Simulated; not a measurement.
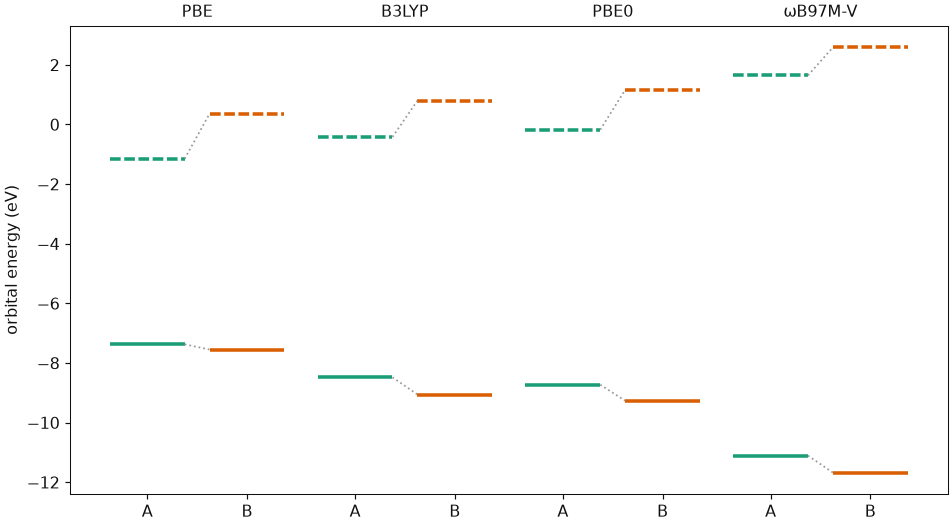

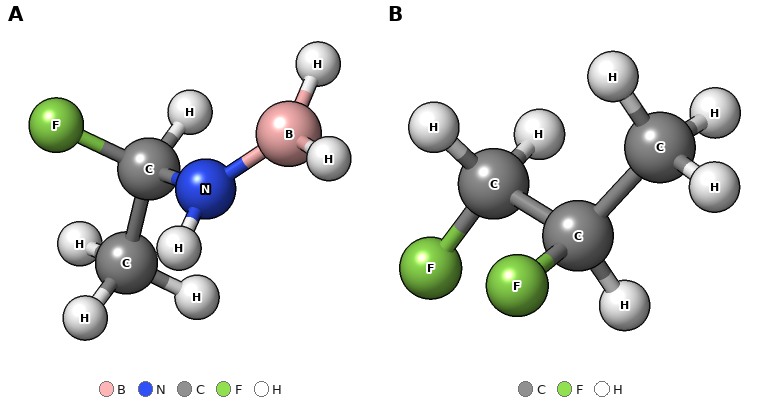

One change: A, C₂H₇BFN (SMILES BN[C@@H](C)F), becomes B, C₃H₆F₂ (SMILES C[C@@H](F)CF). BNH₃ (bound through N) on C is replaced by CH₂F (bound through C). HOMO (solid) and LUMO (dashed) computed in def2-TZVPP at PBE0-D4/def2-TZVP geometries, both minima by their frequencies, gas phase. Empty levels above zero depend strongly on the basis.

What does the change do to HOMO and LUMO?

Answer. PBE: the HOMO falls by 0.18 eV, the LUMO rises by 1.52 eV, and the separation goes from 6.23 to 7.92 eV. B3LYP: the HOMO falls by 0.58 eV, the LUMO rises by 1.22 eV, and the separation goes from 8.06 to 9.86 eV. PBE0: the HOMO falls by 0.54 eV, the LUMO rises by 1.34 eV, and the separation goes from 8.55 to 10.43 eV. ωB97M-V: the HOMO falls by 0.57 eV, the LUMO rises by 0.94 eV, and the separation goes from 12.76 to 14.27 eV.

Do the functionals agree on the effect?

Answer. They agree on the direction for both levels; the HOMO shift lies between −0.58 and −0.18 eV and the LUMO shift between 0.94 and 1.52 eV, while the separations themselves differ by up to 6.5 eV between functionals.

Note: one conformer of each flexible molecule.
